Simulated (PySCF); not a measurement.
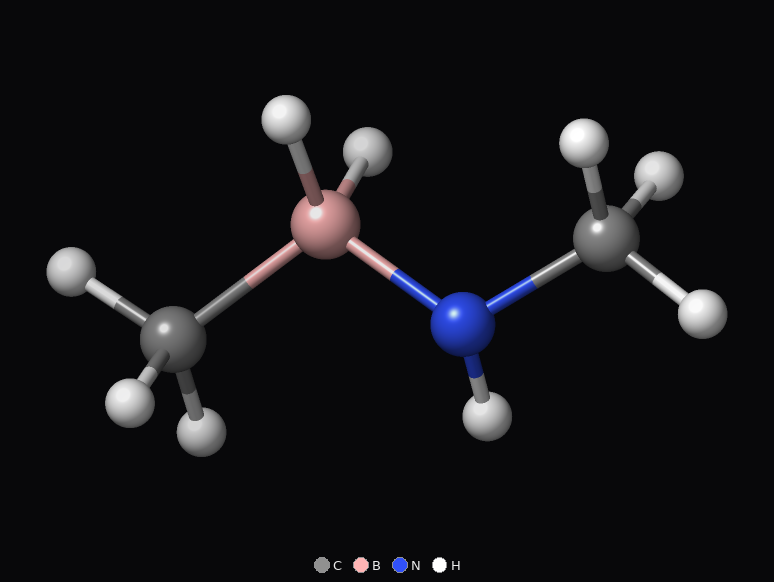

Rendered structure (ball-and-stick style). Every bond is drawn as one stick, whatever its order.

Charge −1, singlet. The geometry was computed by an optimisation with PBE0-D3(BJ)/def2-SVP. No frequency run is at hand to confirm it as a minimum.

Q: Which formula does it have?

A: C2H9BN(-), 13 atoms: 2 carbon, 9 hydrogen, 1 boron and 1 nitrogen.

Q: How many bonds of each kind are drawn?

A: 6 C–H, 2 B–H, 1 C–B, 1 B–N, 1 C–N, 1 N–H.

Q: What is its SMILES?

A: C[BH2-]NC

Q: Name some functional groups or characteristic bonds that it holds.

A: Among them: B–H bond.

Timing: the PBE0-D3(BJ)/def2-SVP geometry optimisation behind this (13 atoms in its input) took 15 s of wall time on one thread (processor not recorded).
